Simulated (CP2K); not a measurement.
Diethyl ether has these distinct C atoms: C1 (bonded to C and 3 H) and C2 (bonded to C, O and 2 H).

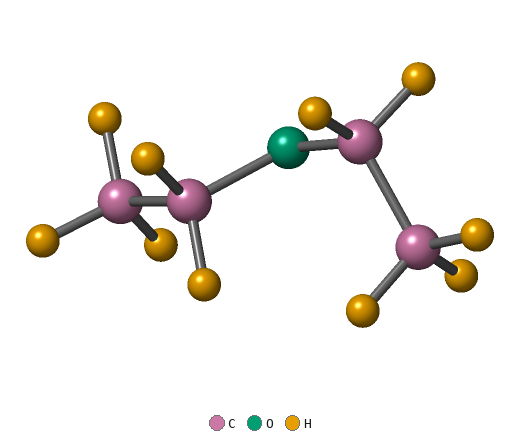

The molecule (carbon pink, oxygen teal, hydrogen orange).

```xyz
15

C     2.3496    0.2733   -0.0810
C     0.8675    0.5679    0.0631
O     0.2107   -0.6204    0.5203
C    -1.2026   -0.4512    0.7077
C    -2.0017   -0.4537   -0.5939
H     2.7751   -0.0495    0.8784
H     2.5165   -0.5236   -0.8176
H     2.8854    1.1726   -0.4149
H     0.6982    1.3850    0.7920
H     0.4470    0.8988   -0.9040
H    -1.3926    0.4765    1.2800
H    -1.5086   -1.2978    1.3379
H    -3.0785   -0.4226   -0.3728
H    -1.7963   -1.3676   -1.1674
H    -1.7696    0.4123   -1.2279
```

Their partial C K spectra (CP2K XAS_TDP, all-electron GAPW, PBEh(45%), aug-cc-pVDZ, TDA, GW2X-corrected core level, no relativity) are given in random order, each times the number of alike atoms.

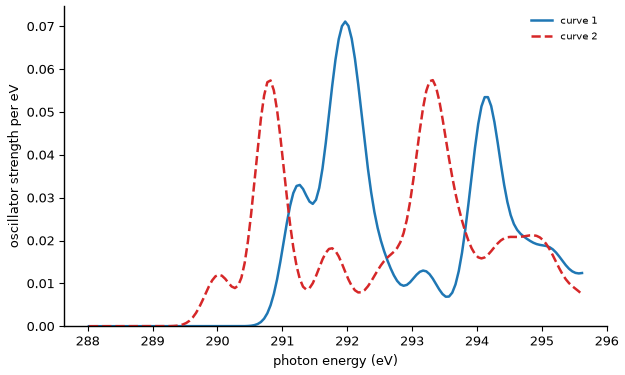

Gaussian full width 0.5 eV, oscillator strength per eV, alike atoms added, rows of zeros left out.

Q: Which curve belongs to which atom?

Curve 1: C2 (bonded to C, O and 2 H), leading line at 291.23 eV (f = 0.017 an atom), ionisation energy 293.26 eV, term value 2.03 eV. Curve 2: C1 (bonded to C and 3 H), leading line at 290.02 eV (f = 0.006 an atom), ionisation energy 291.95 eV, term value 1.93 eV. The leading line of an atom is its first one with 35 % of the strongest within 2.5 eV of its lowest line over the strength cut. A line lies at the core ionisation energy, which rises as an atom loses charge to its neighbours or to a π system, less the term value, which is large for a low π* or σ* orbital with weight on that atom.

Measured cost: 35 s on 2 threads of Arm Neoverse V1, shared host (CP2K, core-level spectrum, PBEh(45%), all-electron, C4H10O, 15 atoms, basis aug-cc-pVDZ).

[Banner, clock and machine lines of the logs are left out without a mark of their own.]

[Logs are printed without paths, hosts, clocks, repeated set-up lines and the standing remarks that a program may print on its own settings, such as how far it seeks lower states.]

[Hosts, paths, dates, database ids (printed as entryN), source tags and the programs' standing remarks are cut or masked in the printed files.]
